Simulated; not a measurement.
## Electronic structure of CH2AlClSi in real space

```yaml
atoms:
  - { symbol: C, position_ang: [1.6523, -0.0956, 0.2198] }
  - { symbol: Al, position_ang: [0.8355, 0.4716, -1.4136] }
  - { symbol: Cl, position_ang: [1.4560, 2.4121, -2.0598] }
  - { symbol: Si, position_ang: [2.6950, 1.1570, 0.7375] }
  - { symbol: H, position_ang: [1.3653, -1.0885, 0.5929] }
  - { symbol: H, position_ang: [-0.2080, -0.3084, -2.3034] }
```

Geometry: r2SCAN-D4/def2-SVP.

These are results of isolated molecule in a Gaussian basis; Kohn-Sham density functional theory, functional PBE0, not measurements.

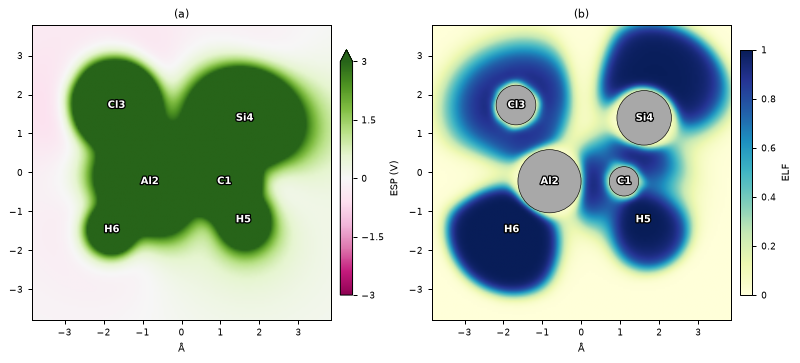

Figure 1. (a) electrostatic potential; (b) electron localisation function on the molecular plane. Grey discs cover the atomic cores in the ELF map.

### Interpret the plot.

Atoms in the plane: C, Al, Cl, Si and H. C–Si (1.71 Å): the ELF peaks at about 0.90 between the atoms; localised, covalent bonding. C–Al (1.91 Å): the ELF peaks at about 0.90 between the atoms (a polar covalent bond). Al–Cl (2.14 Å): the ELF peaks at about 0.85 in the valence shell of Cl, 0.9 Å from its nucleus, and is about 0.80 at the midpoint. C–H (1.10 Å): the ELF climbs to about 1 towards the hydrogen, as it does in any bond to H; a covalent bond by its length. Al–H (1.58 Å): the ELF climbs to about 1 towards the hydrogen. The ELF also peaks beside Cl3 and Si4, away from the bonds: lone-pair regions. In this plane, outside the dense part of the molecule, the potential is most negative (−0.5 V) near Cl3.

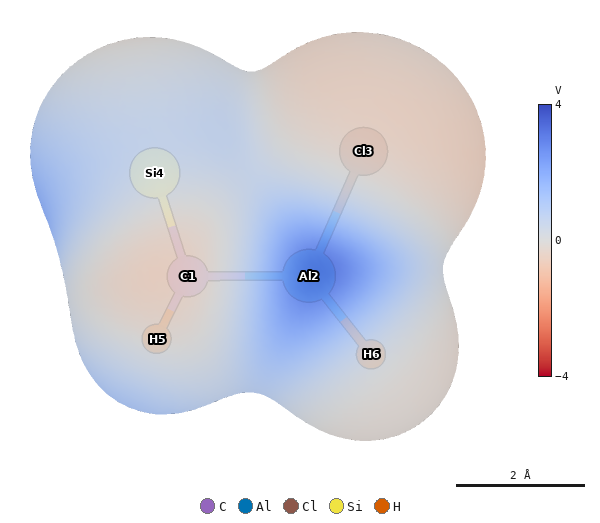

Figure 2. The molecular electrostatic potential painted on the density surface at 0.002 e/bohr³, seen across its widest extent; the colour scale runs from red (negative) to blue (positive).

### Where is the surface potential most negative and most positive?

The most negative region (about −0.5 V) lies over C1 and Cl3, the most positive (about +3.0 V) over Al2.

### How polar is the molecule by this calculation?

Its dipole moment is 1.82 D.

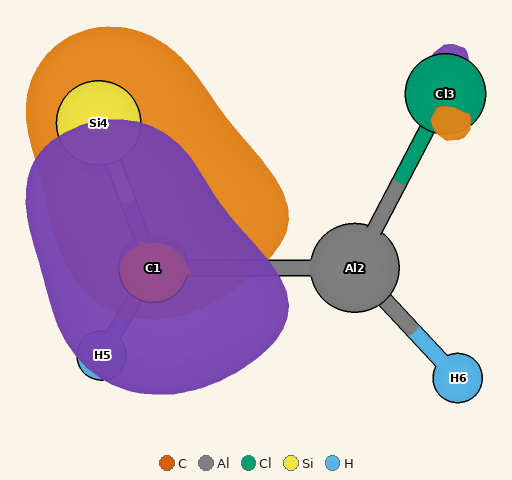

Figure 3. The HOMO at ±0.15 Å⁻³ᐟ² (orange and purple are the two phases), seen at a tilt.

### What is the character of this orbital?

It lies mainly on C1 (about 45 %), Si4 (about 35 %) and Al2 (about 10 %); it changes sign across the molecular plane (π type); π-bonding across C1–Si4. Its energy is −7.20 eV.

Cost: the run behind this (6 atoms in its input) took 7.5 s on one thread of Intel Xeon Platinum 8488C (Sapphire Rapids). The command was `dft run input.yaml --threads 1 --pin off --max-ram 2610MiB --events-out events.jsonl --progress --plain --runs-dir runs`. The host was shared, and the program was a development build.
